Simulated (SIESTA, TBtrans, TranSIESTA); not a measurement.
# 3 layers of LiF(001) between Ag(100) leads (relaxed at zero bias, lead layers held): electron transport, part 2 of 3

A study of how the conductance of 3 layers of LiF(001) between Ag(100) leads (relaxed at zero bias, lead layers held) changes with the level of theory. The current runs along the third cell vector; the first and last atoms are layers of the leads.

SIESTA 5.4.2, TranSIESTA 5.4.2 and TBtrans 5.4.2; PBE, numerical atomic orbitals (DZP), PseudoDojo norm-conserving files converted to PSML; other levels are named step by step (the session's first sound run).

So far. Step 2 (Relaxation with the leads held): The path lists 3 of the run's 4 geometries; the energy of the last one is missing from the table. From the first geometry to the last the energy changes by -0.0195 eV. Step 3 (The electrode): SIESTA lists orbital radii in bohr. The longest on the lead's atoms, 6.90 bohr, is 3.65 Å, so two such orbitals overlap up to 7.30 Å; the nearest atoms of layers two apart are 10.58 Å apart.

### Step 4. Self-consistent junction, 0 V

This step: PBE, numerical atomic orbitals (DZP), PseudoDojo norm-conserving files converted to PSML; open system by non-equilibrium Green functions (TranSIESTA 5.4.2).

System of this step: 3 layers of LiF(001) between Ag(100) leads as built, then relaxed. The cell holds 19 atoms: 13 Ag, 3 F and 3 Li. Cell: a = 2.934 Å, b = 2.934 Å, c = 34.400 Å, α = 90.0°, β = 90.0°, γ = 90.0°. Regions: left electrode layer, 4 atoms (4 Ag); scattering region, 11 atoms (5 Ag, 3 F and 3 Li); right electrode layer, 4 atoms (4 Ag). The structure's axis is c.

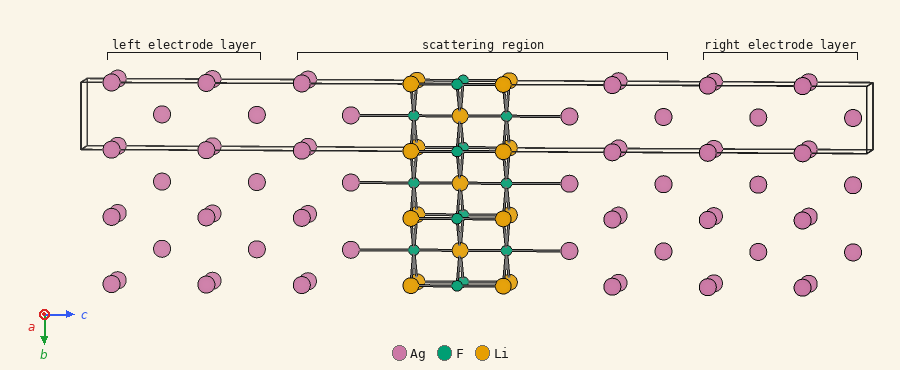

The cell of this step (silver pink, fluorine teal, lithium orange). 1×3×1 cells are drawn. Some periodic images of atoms are drawn too.

Now the junction itself. A periodic cycle gives a start, then the density is found from Green functions with open boundaries, summed on a complex contour that starts below the deepest valence shell.

File DEV.fdf:

```
SystemLabel DEV
NumberOfAtoms 19
NumberOfSpecies 3
%block ChemicalSpeciesLabel
  1 47 Ag
  2 9 F
  3 3 Li
%endblock ChemicalSpeciesLabel
LatticeConstant 1.0 Ang
%block LatticeVectors
  2.934493 0.000000 0.000000
  0.000000 2.934493 0.000000
  0.000000 0.000000 34.400000
%endblock LatticeVectors
AtomicCoordinatesFormat Ang
%block AtomicCoordinatesAndAtomicSpecies
  0.000000 0.000000 1.037500 1
  1.467247 1.467247 3.112500 1
  0.000000 0.000000 5.187500 1
  1.467247 1.467247 7.262500 1
  0.000000 0.000000 9.366077 1
  1.467247 1.467247 11.380428 1
  1.467247 1.467247 14.134349 2
  -0.000000 -0.000000 14.139501 3
  0.000000 0.000000 16.162183 2
  1.467247 1.467247 16.162270 3
  1.467247 1.467247 18.191586 2
  0.000000 0.000000 18.185636 3
  1.467247 1.467247 20.944705 1
  0.000000 0.000000 22.959922 1
  1.467247 1.467247 25.064441 1
  0.000000 0.000000 27.137500 1
  1.467247 1.467247 29.212500 1
  0.000000 0.000000 31.287500 1
  1.467247 1.467247 33.362500 1
%endblock AtomicCoordinatesAndAtomicSpecies
XC.Functional GGA
XC.Authors PBE
PAO.BasisSize DZP
PAO.EnergyShift 0.01 Ry
PAO.SplitNorm 0.15
Mesh.Cutoff 300 Ry
ElectronicTemperature 300 K
Spin non-polarized
MaxSCFIterations 200
SCF.MustConverge true
SCF.DM.Tolerance 0.002
SCF.H.Tolerance 0.03 eV
TS.SCF.DM.Tolerance 0.0001
TS.SCF.H.Tolerance 2.205e-04 Ry
SCF.Mixer.Method Pulay
SCF.Mixer.Weight 0.05
SCF.Mixer.History 10
WriteMullikenPop 1
PAO.Polarization.NonPerturbative true
%block kgrid.MonkhorstPack
  10 0 0 0.0
  0 10 0 0.0
  0 0 2 0.0
%endblock kgrid.MonkhorstPack
%block TS.Elecs
  Left
  Right
%endblock TS.Elecs
%block TS.Elec.Left
  HS ELEC.TSHS
  DM-init bulk
  chemical-potential Left
  semi-inf-direction -A3
  electrode-position 1
  bulk true
  Eta 0.0001 eV
  Out-of-core true
  tbt.Out-of-core false
%endblock TS.Elec.Left
%block TS.Elec.Right
  HS ELEC.TSHS
  DM-init bulk
  chemical-potential Right
  semi-inf-direction +A3
  electrode-position end -1
  bulk true
  Eta 0.0001 eV
  Out-of-core true
  tbt.Out-of-core false
%endblock TS.Elec.Right
%block TS.ChemPots
  Left
  Right
%endblock TS.ChemPots
%block TS.ChemPot.Left
  mu V/2
  contour.eq
    begin
      C-Left
      T-Left
    end
%endblock TS.ChemPot.Left
%block TS.Contour.C-Left
  part circle
  from -110.0 eV + V/2 to -10 kT + V/2
  points 40
  method g-legendre
%endblock TS.Contour.C-Left
%block TS.Contour.T-Left
  part tail
  from prev to inf
  points 10
  method g-fermi
%endblock TS.Contour.T-Left
%block TS.ChemPot.Right
  mu -V/2
  contour.eq
    begin
      C-Right
      T-Right
    end
%endblock TS.ChemPot.Right
%block TS.Contour.C-Right
  part circle
  from -110.0 eV - V/2 to -10 kT - V/2
  points 40
  method g-legendre
%endblock TS.Contour.C-Right
%block TS.Contour.T-Right
  part tail
  from prev to inf
  points 10
  method g-fermi
%endblock TS.Contour.T-Right
TS.Elecs.Neglect.Principal true
TS.Contours.Eq.Pole 2.5 eV
%block TS.Contours.nEq
  neq
%endblock TS.Contours.nEq
%block TS.Contour.nEq.neq
  part line
  from -|V|/2 - 5 kT to |V|/2 + 5 kT
  delta 0.02 eV
  method mid-rule
%endblock TS.Contour.nEq.neq
Diag.ParallelOverK true
SaveElectrostaticPotential true
DM.UseSaveDM true
SolutionMethod transiesta
TS.Voltage 0 eV
TS.SCF.dQ.Converge false
TS.Contours.nEq.Eta 0.005 eV
```

Launch:

```console
> OMP_NUM_THREADS=1 mpirun -n 4 siesta DEV.fdf > dzp.scf0.out
```

Output:

```text
[set-up: chosen lines alone; mixer, timer, moment and ruler lines and repeats of a warning are left out throughout]
                           *  WELCOME TO SIESTA  *
reinit: Reading from file DEV.fdf
reinit: System Label: DEV
Semicore shell(s) with  8 electrons included in the valence for Ag
Semicore shell(s) with  2 electrons included in the valence for Li
# WARNING: This information might be incomplete!
siesta: System type = bulk
initatomlists: Number of atoms, orbitals, and projectors:     19   304   297
redata: Spin configuration                          = none
redata: Mesh Cutoff                                 =   300.0000 Ry
redata: Max. number of SCF Iter                     =      200
Total number of electrons:   277.000000
siesta: k-grid: Number of k-points = 116
Electrode: Left has very few k-points in the semi-infinite direction, at least 20 is recommended.
ts: Voltage                                         =    0.0000 Volts
ts: Electronic temperature                          =  300.000000 K
ts: Solution method                                 =    BTD
ts:           >> Electrodes <<
ts: >> Left
ts:   Semi-infinite direction for electrode         = negative wrt. E3
ts:   Chemical shift                                =    0.000000 eV
ts:   Electronic temperature                        =  300.000000 K
ts:   Bulk H, S in electrode region                 =    T
ts: >> Right
ts:   Semi-infinite direction for electrode         = positive wrt. E3
ts:   Chemical shift                                =    0.000000 eV
ts:   Electronic temperature                        =  300.000000 K
ts:   Bulk H, S in electrode region                 =    T
ts:            >> Residual contour <<
ts:    Number of poles                              =   16
ts:          >> Equilibrium contour <<
 Left principal cell is perfect!
 Right principal cell is perfect!
Attempting to read DM, EDM from TSDE file... Failed...
Attempting to read DM from file... Failed...
transiesta: Initialization run using siesta
InitMesh: MESH = 32 x 32 x 360 = 368640
InitMesh: Mesh cutoff (required, used) =   300.000   302.684 Ry
[...]
iscf     Eharris(eV)        E_KS(eV)     FreeEng(eV)     dDmax    Ef(eV) dHmax(eV)
   scf:    1   -56303.743874   -57060.926636   -57060.940925  1.464196 -0.932205283.176353
   scf:    2   -42801.251378   -53057.083917   -53057.102216  2.421981  5.398083985.602746
   scf:    3   -57266.720847   -57386.890568   -57386.905328  2.621026 -1.034883 34.822810
   scf:    4   -57414.081926   -57402.897665   -57402.910447  0.169460 -1.057620 12.606267
   scf:    5   -57418.111439   -57411.137710   -57411.150710  0.129690 -1.263125 20.165915
[... further lines left out ...]
ts-scf:  198   -53321.190558   -59337.131343   -59337.131343 88.122147 -2.750128**********
ts-q:   103.935    75.651    -6.991    75.651    -5.210 -0.336E+02
ts-scf:  199   -53903.454248   -59671.757828   -59671.757828 92.723572 -2.750128**********
ts-q:    78.694    75.651    -5.720    75.651    -6.159 -0.585E+02
ts-scf:  200     9191.088882   -48424.913961   -48424.913961 96.756015 -2.750128**********
SCF_NOT_CONV: SCF did not converge in maximum number of steps (required).
[...]
Stopping Program from Node:    0
```

Run time: 19 min. Hardware: 4 MPI ranks of Arm Neoverse V2, shared host; peak memory 1 GiB.

No converged result was reached; the numbers in the log don't describe the system.

The cycle did not converge within its cap.

### Step 5. Self-consistent junction, 0 V, case periodic cell

This step: PBE, numerical atomic orbitals (DZP), PseudoDojo norm-conserving files converted to PSML; periodic run of the junction (SIESTA 5.4.2).

Changed here: periodic cell. A periodic run needs no contour and no self-energies in its cycle; at zero bias it agrees with the open one where the leads screen well.

Changes to DEV.fdf since step 4:

```diff
@@ -46,6 +46,4 @@
 SCF.MustConverge true
-SCF.DM.Tolerance 0.002
-SCF.H.Tolerance 0.03 eV
-TS.SCF.DM.Tolerance 0.0001
-TS.SCF.H.Tolerance 2.205e-04 Ry
+SCF.DM.Tolerance 0.0001
+SCF.H.Tolerance 0.001 eV
 SCF.Mixer.Method Pulay
@@ -144,5 +142,3 @@
 DM.UseSaveDM true
-SolutionMethod transiesta
-TS.Voltage 0 eV
-TS.SCF.dQ.Converge false
-TS.Contours.nEq.Eta 0.005 eV
+SolutionMethod diagon
+TS.HS.Save true
```

Launch:

```console
> OMP_NUM_THREADS=1 mpirun -n 4 siesta DEV.fdf > periodic.scf0.out
```

Output:

```text
[...]
initatomlists: Number of atoms, orbitals, and projectors:     19   304   297
siesta: k-grid: Number of k-points = 116
Attempting to read DM from file... Failed...
InitMesh: MESH = 32 x 32 x 360 = 368640
[...]
iscf     Eharris(eV)        E_KS(eV)     FreeEng(eV)     dDmax    Ef(eV) dHmax(eV)
[...]
scf:   23   -57431.450991   -57431.450989   -57431.460900  0.000117 -3.164079  0.005455
   scf:   24   -57431.450991   -57431.450990   -57431.460900  0.000081 -3.164186  0.001253
   scf:   25   -57431.450991   -57431.450991   -57431.460900  0.000055 -3.164242  0.001112
   scf:   26   -57431.450991   -57431.450991   -57431.460901  0.000043 -3.164234  0.000945
[...]
SCF Convergence by DM+H criterion
max |DM_out - DM_in|         :     0.0000426603
max |H_out - H_in|      (eV) :     0.0009449164
SCF cycle converged after 26 iterations
siesta:         Total =  -57431.450991
siesta:         Fermi =      -3.164234
Job completed
```

Run time: 89 s. Hardware: 4 MPI ranks; peak memory 1 GiB.

The potential energy less E_F, planar mean oscillates, so the rows of the table below give means over windows of 2.1 Å about each position, cut where the curve ends. Its first 14 maxima inside the range that stand out by 2 % of the span (Å: eV): 2.1: -0.540, 4.1: -0.609, 6.2: -0.563, 8.2: -0.527, 10.4: -1.00, 13.0: 2.35, 15.1: 1.60, 17.2: 1.62, 19.4: 2.38, 21.9: -1.07, 24.0: -0.349, 26.1: -0.577, 28.2: -0.578, 30.3: -0.560. Its first 14 minima: 1.1: -23.9, 3.1: -23.6, 5.2: -23.9, 7.3: -23.9, 9.4: -24.0, 11.4: -23.9, 14.1: -11.5, 16.1: -11.5, 18.2: -11.4, 20.9: -23.9, 22.9: -23.9, 25.0: -23.8, 27.0: -23.2, 29.2: -23.8.

Electrostatic, planar mean. Table of potential energy less E_F, planar mean by z; means over each step:

```csv
z (Å),"potential energy less E_F, planar mean (eV)"
1.05,-10.1
3.15,-10.1
5.25,-10.2
7.35,-10.1
9.45,-10.2
11.55,-9.80
13.65,-2.61
15.75,-3.07
17.85,-3.04
19.95,-4.58
22.05,-11.1
24.15,-10.1
26.25,-10.4
28.35,-10.4
30.45,-10.4
32.55,-10.4
```

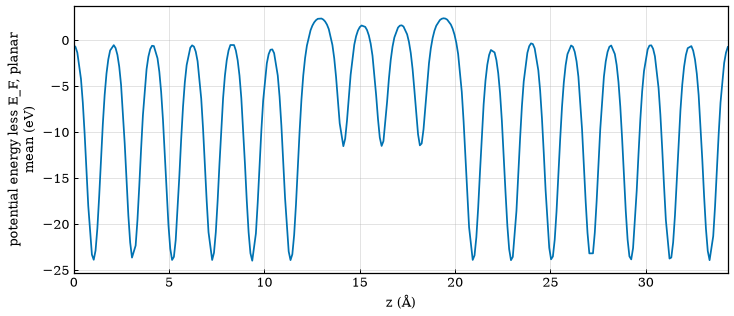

Potential energy less E_F, planar mean, plotted against z.

Counted from each run's Fermi level, the end layer's on-site energies lie 0.0078 eV from those of the bulk electrode, a small step on average.

### Step 6. T(E) at 0 V

This step: PBE, numerical atomic orbitals (DZP), PseudoDojo norm-conserving files converted to PSML; Hamiltonian of the periodic cell between leads' self-energies (TBtrans 5.4.2).

With the Hamiltonian fixed, the transmission follows on an energy grid along the real axis; no further self-consistency is needed.

File TBT.fdf:

```
TS.Voltage 0 eV
TBT.HS DEV.TSHS
%block TBT.k
  18 0 0 0.0
  0 18 0 0.0
  0 0 1 0.0
%endblock TBT.k
%block TBT.Contour.line
  from -0.62 eV to 0.62 eV
  delta 0.04 eV
  method mid-rule
%endblock TBT.Contour.line
TBT.T.Bulk true
TBT.DOS.Gf true
TBT.T.Eig 0
TBT.Elecs.Eta 0.0001 eV
%include DEV.fdf
```

Launch:

```console
> OMP_NUM_THREADS=1 mpirun -n 4 tbtrans TBT.fdf > periodic.tbt0.out
```

Output:

```text
[set-up: chosen lines alone; mixer, timer, moment and ruler lines and repeats of a warning are left out throughout]
                           *  WELCOME TO TBtrans  *
reinit: Reading from file TBT.fdf
reinit: System Label: DEV
tbt: Number of transport k-points = 164
tbt: Electronic temperature (reference)             =  300.0000 K
tbt: No applied bias
tbt:           >> Electrodes <<
tbt: >> Left
tbt:   Chemical shift                               =    0.000000 eV
tbt:   Electronic temperature                       =  300.000000 K
tbt:   Electrode self-energy imaginary Eta          =  0.1000E-03 eV
tbt: >> Right
tbt:   Chemical shift                               =    0.000000 eV
tbt:   Electronic temperature                       =  300.000000 K
tbt:   Electrode self-energy imaginary Eta          =  0.1000E-03 eV
ts:              >> TBtrans contour <<
 Left principal cell is perfect!
 Right principal cell is perfect!
Region (11): [A]-device
  [ 5 -- 15 ]
  [ 1 -- 4 ]
  [ 16 -- 19 ]
  [ 12 -- 15 ]
Region (3): [TRI] device region
tbt: [memory] sum of electrode and sparse: 6.079 MB
tbt: Estimated file size of DEV.TBT.nc: 5.964 MB
[...]
Currents (ensure entire Fermi function window):
Left -> Right, V [V] / I [A]:  0.00000     V /  0.00000     A
Left -> Right, V [V] / P [W]:  0.00000     V /  0.00000     W
```

Run time: 57 s. Hardware: 4 MPI ranks; peak memory 0.18 GiB.

Numbers from this step:

```
transmission at the Fermi level : 6.05e-5
open channels of the lead       : 0.9041
conductance                     : 6.06e-5 G₀
conductance per area            : 5.45e10 S/m²
thermopower                     : 3.914 μV/K
```

One spin. Table of transmission by energy, zero at the Fermi level:

```csv
energy (eV),transmission
-0.600,8.9e-5
-0.480,8.5e-5
-0.320,7.6e-5
-0.200,6.9e-5
-0.080,6.3e-5
0.000,6.0e-5
0.080,5.8e-5
0.200,5.6e-5
0.320,5.5e-5
0.480,5.2e-5
0.600,5.5e-5
```

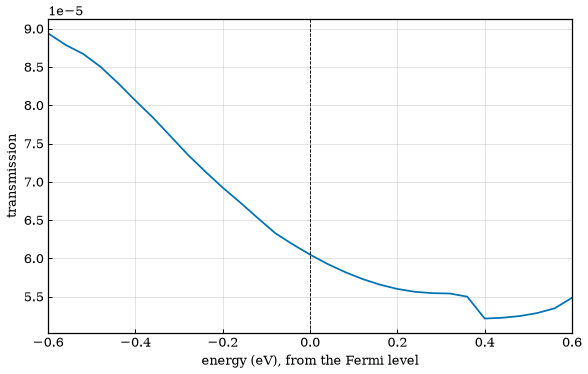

Transmission, plotted against energy.

At the mean Fermi level; k in fractions of b1, b2. Transmission by k, the first 40 of 164 rows:

```csv
k1,k2,weight,t
-0.4444,0,0.006173,2.89e-6
-0.3889,0,0.006173,2.84e-5
-0.3333,0,0.006173,4.96e-5
-0.2778,0,0.006173,3.92e-5
-0.2222,0,0.006173,2.79e-4
-0.1667,0,0.006173,1.84e-4
-0.1111,0,0.006173,3.82e-4
-0.05556,0,0.006173,6.95e-4
0,0,0.003086,8.69e-4
0.5,0,0.003086,4.37e-10
-0.4444,0.05556,0.006173,3.54e-6
-0.3889,0.05556,0.006173,2.08e-5
-0.3333,0.05556,0.006173,3.98e-5
-0.2778,0.05556,0.006173,3.42e-5
-0.2222,0.05556,0.006173,1.69e-4
-0.1667,0.05556,0.006173,1.58e-4
-0.1111,0.05556,0.006173,3.22e-4
-0.05556,0.05556,0.006173,5.62e-4
0,0.05556,0.006173,6.95e-4
0.05556,0.05556,0.006173,5.62e-4
0.1111,0.05556,0.006173,3.22e-4
0.1667,0.05556,0.006173,1.58e-4
0.2222,0.05556,0.006173,1.69e-4
0.2778,0.05556,0.006173,3.42e-5
0.3333,0.05556,0.006173,3.98e-5
0.3889,0.05556,0.006173,2.08e-5
0.4444,0.05556,0.006173,3.54e-6
0.5,0.05556,0.006173,6.02e-10
-0.4444,0.1111,0.006173,5.65e-6
-0.3889,0.1111,0.006173,8.08e-6
-0.3333,0.1111,0.006173,2.23e-5
-0.2778,0.1111,0.006173,1.94e-5
-0.2222,0.1111,0.006173,3.54e-5
-0.1667,0.1111,0.006173,8.95e-5
-0.1111,0.1111,0.006173,2.01e-4
-0.05556,0.1111,0.006173,3.22e-4
0,0.1111,0.006173,3.82e-4
0.05556,0.1111,0.006173,3.22e-4
0.1111,0.1111,0.006173,2.01e-4
0.1667,0.1111,0.006173,8.95e-5
```

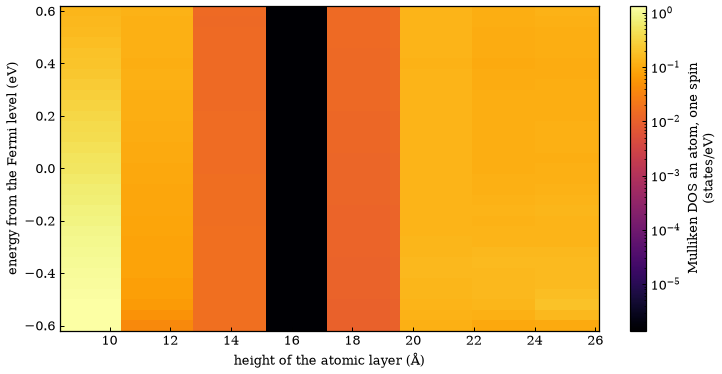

Mulliken DOS an atom, one spin over height of the atomic layer and energy from the Fermi level.

One spin. Table of open channels of the lead by energy, zero at the Fermi level:

```csv
energy (eV),open channels of the lead
-0.600,0.818
-0.520,0.867
-0.400,0.892
-0.320,0.892
-0.240,0.904
-0.120,0.929
-0.040,0.904
0.000,0.904
0.040,0.904
0.120,0.929
0.240,0.929
0.320,0.953
0.400,0.929
0.520,0.953
0.600,0.966
```

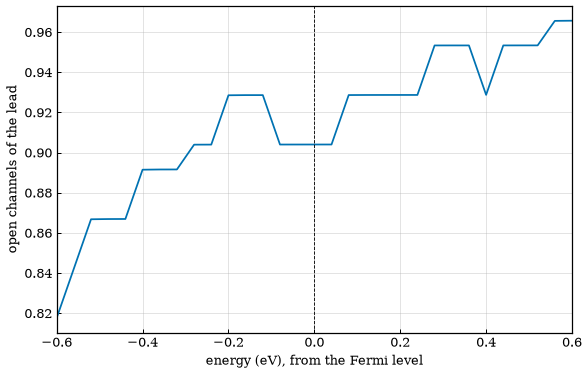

Open channels of the lead, plotted against energy.

One spin; device region. Density of states, device against energy, zero at the Fermi level; read off at these points:

```csv
energy (eV),"density of states, device (states/eV)"
-0.600,1.77
-0.520,1.90
-0.400,1.70
-0.320,1.56
-0.240,1.39
-0.120,1.22
-0.040,1.09
0.000,1.03
0.040,0.982
0.120,0.919
0.240,0.810
0.320,0.761
0.400,0.690
0.520,0.666
0.600,0.677
```

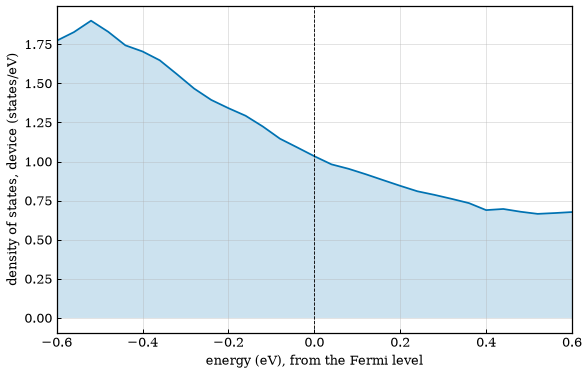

Density of states, device, plotted against energy.

The conductance is 6.1e-5 G0. The thermopower is positive, since T(E) falls through the Fermi level. The layers next to the electrodes carry up to 6.8 times the density of states of their neighbours, as a mean over the energy window, which a clean join to the bulk electrodes would not give, so these densities of states aren't the junction's own. In two junctions of this kind that were run again with their own Hamiltonian in the electrode layers, the excess vanished and the conductance moved by 4 and 5 % (one of them with a smaller broadening too); single k-points can move more. By hand: With G0 = 2e²/h = 77.48 µS, G = 6.1e-5 × 77.48 µS = 0.00470 µS, a resistance of 213 MΩ a cell. Mott's formula S = −(π²k²T/3e) d ln T/dE has the factor 7.33 µV/K × eV at 300 K; T(−0.05 eV) = 6.22e-5 and T(+0.05 eV) = 5.90e-5 give a slope of -0.528 per eV and S ≈ 3.87 µV/K, against 3.91 from the full integral. Per area that is a resistance of 18.3 Ω µm². The largest transmission lies at normal incidence, 8.7e-4.

### Step 7. The junction at zero bias, case basis SZP, periodic cell

This step: PBE, numerical atomic orbitals (SZP), PseudoDojo norm-conserving files converted to PSML; periodic run of the junction (SIESTA 5.4.2).

Changed here: basis SZP, periodic cell. A smaller basis is cheaper as a rule and a larger one more complete; the conductance shows what that is worth. The electrode was run again at this level first.

Changes to DEV.fdf since step 5:

```diff
@@ -38,3 +38,3 @@
 XC.Authors PBE
-PAO.BasisSize DZP
+PAO.BasisSize SZP
 PAO.EnergyShift 0.01 Ry
```

Launch:

```console
> OMP_NUM_THREADS=1 mpirun -n 4 siesta DEV.fdf > szp.scf0.out
```

Output:

```text
[...]
initatomlists: Number of atoms, orbitals, and projectors:     19   211   297
siesta: k-grid: Number of k-points = 116
Attempting to read DM from file... Failed...
InitMesh: MESH = 32 x 32 x 360 = 368640
[...]
iscf     Eharris(eV)        E_KS(eV)     FreeEng(eV)     dDmax    Ef(eV) dHmax(eV)
[...]
scf:   22   -57427.501088   -57427.501084   -57427.510773  0.000020 -3.163423  0.003042
   scf:   23   -57427.501089   -57427.501087   -57427.510773  0.000020 -3.163558  0.002041
   scf:   24   -57427.501094   -57427.501090   -57427.510773  0.000023 -3.163711  0.001928
   scf:   25   -57427.501093   -57427.501092   -57427.510773  0.000011 -3.163741  0.000753
[...]
SCF Convergence by DM+H criterion
max |DM_out - DM_in|         :     0.0000106551
max |H_out - H_in|      (eV) :     0.0007532522
SCF cycle converged after 25 iterations
siesta:         Total =  -57427.501092
siesta:         Fermi =      -3.163741
Job completed
```

Run time: 43 s. Hardware: 4 MPI ranks; peak memory 0.91 GiB.

The potential energy less E_F, planar mean oscillates, so the rows of the table below give means over windows of 2.1 Å about each position, cut where the curve ends. Its first 14 maxima inside the range that stand out by 2 % of the span (Å: eV): 2.1: -0.420, 4.1: -0.496, 6.2: -0.455, 8.2: -0.420, 10.4: -0.929, 13.0: 2.24, 15.1: 1.34, 17.2: 1.36, 19.4: 2.28, 21.9: -0.994, 24.0: -0.242, 26.1: -0.469, 28.2: -0.465, 30.3: -0.440. Its first 14 minima: 1.1: -23.9, 3.1: -23.6, 5.2: -23.9, 7.3: -23.9, 9.4: -24.0, 11.4: -23.9, 14.1: -11.6, 16.1: -11.6, 18.2: -11.5, 20.9: -23.9, 22.9: -23.9, 25.0: -23.8, 27.0: -23.2, 29.2: -23.8.

Electrostatic, planar mean. Potential energy less E_F, planar mean against z; means over each step:

```csv
z (Å),"potential energy less E_F, planar mean (eV)"
1.05,-10.1
3.15,-10.1
5.25,-10.1
7.35,-10.1
9.45,-10.2
11.55,-9.81
13.65,-2.74
15.75,-3.27
17.85,-3.22
19.95,-4.65
22.05,-11.1
24.15,-10.0
26.25,-10.4
28.35,-10.3
30.45,-10.3
32.55,-10.3
```

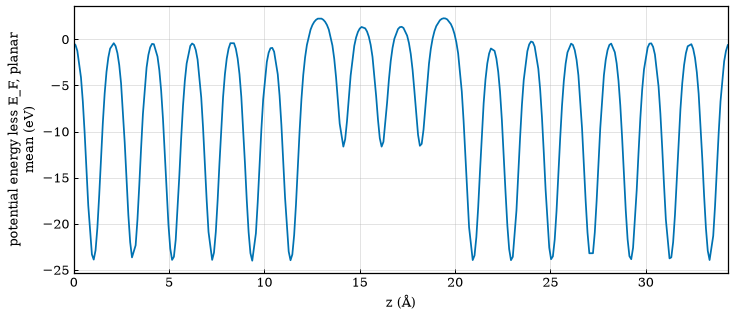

Potential energy less E_F, planar mean, plotted against z.

Counted from each run's Fermi level, the end layer's on-site energies lie 1.9e-4 eV from those of the bulk electrode, a small step on average.

(Continued in part 3 of 3.)

[Logs are printed without paths, hosts, clocks, repeated set-up lines and the standing remarks that a program may print on its own settings, such as how far it seeks lower states.]

[Hosts, paths, dates, database ids (printed as entryN), source tags and the programs' standing remarks are cut or masked in the printed files.]

[The hand estimate by Mott's formula is printed only where it lies within 25 % of the full integral.]
